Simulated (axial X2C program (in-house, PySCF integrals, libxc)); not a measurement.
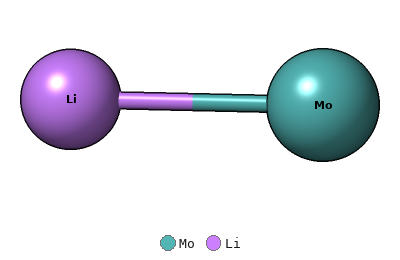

The molecule at the reference distance of 2.781 Å.

Run report: MoLi, relativistic diatomic calculation

- system: MoLi, single determinant with M_S = 7/2 and |Λ| = 0 (not the lowest found).
- method: PBE0, spin-free X2C-1e, Mo dyall-cv3z, Li dyall-cv3z (cores contracted) (axial X2C program (in-house, PySCF integrals, libxc))

### Results in brief

```
                    quantity                      value
                     outcome                  converged
largest ⟨S²⟩ along the curve                      15.75
                    hardware  1 CPU thread, shared host
                   wall time                      3.4 s
```

### Remarks

To bear in mind: 9 of the 10 points asked for were kept.

### Input
```
{"zs": [42, 3], "q": 0, "bas": ["dyall-cv3z", "dyall-cv3z"], "levels": ["PBE0", "HF", "r2SCAN0"], "cc": true, "r0": 2.71, "thr": -2.0, "nmax": 90, "npts": 10, "nst": 2, "ntry": 6}
```

The line is the task of a batch: nuclear charges, charge, bases, the levels to run, a first guess of the distance and further settings. This report covers PBE0 without spin-orbit coupling. The log is that of the reference distance 2.781 Å, started from orbitals converged before.

Launched within a batch (the task file carries these settings):
```bash
python <driver script> task.json out
```

### Output
```
spin-free X2C-1e  PBE0
basis functions 195  fitting functions 868  grid points 5089
iter        total energy     max residual
   1      -4055.560753930     3.43e-06
   2      -4055.560753931     2.85e-06
converged
one-electron -5642.28701620  Coulomb 1689.15938155  exact exchange -31.12425254  xc functional -95.28453325  nuclear repulsion 23.97566651
```

### The points of the curve

| R (Å) | E (hartree) | dipole (D; origin at the first atom, positive when the second is positive) | highest filled (eV) | lowest empty (eV) |
| --- | --- | --- | --- | --- |
| 2.420 | −4055.549570 | 0.12 | −3.28 | −2.07 |
| 2.531 | −4055.554385 | 0.20 | −3.29 | −2.05 |
| 2.614 | −4055.557082 | 0.24 | −3.31 | −2.02 |
| 2.698 | −4055.559172 | 0.27 | −3.33 | −1.98 |
| 2.781 | −4055.560754 | 0.30 | −3.34 | −1.94 |
| 2.878 | −4055.562111 | 0.32 | −3.37 | −1.88 |
| 2.976 | −4055.563050 | 0.34 | −3.39 | −1.82 |
| 3.101 | −4055.563797 | 0.36 | −3.42 | −1.74 |
| 3.254 | −4055.564230 | 0.38 | −3.47 | −1.63 |

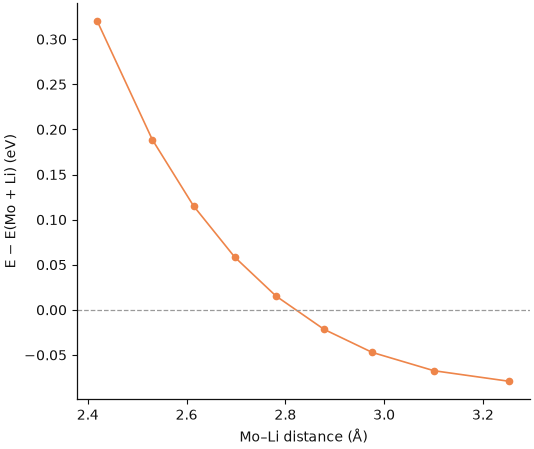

Energy at 9 bond lengths, for one set of occupations held fixed; the line joins the points. The lowest point is at 3.25 Å, the end of the range, so no minimum is bracketed. The lowest point lies 0.08 eV below Mo + Li.

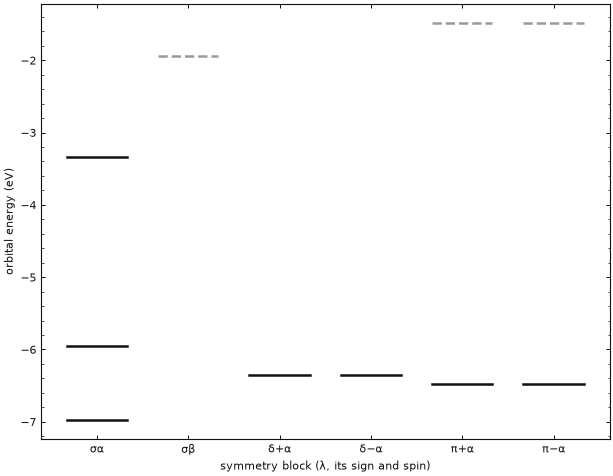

Orbital energies near the frontier at 2.78 Å, filled (solid) and empty (dashed); a label such as π−α means λ = −1 and α spin. The highest filled orbital (σα; 40 % Mo p, 34 % Li s) lies at −3.34 eV, the lowest empty one (σβ; 46 % Mo s, 27 % Li s) at −1.94 eV.
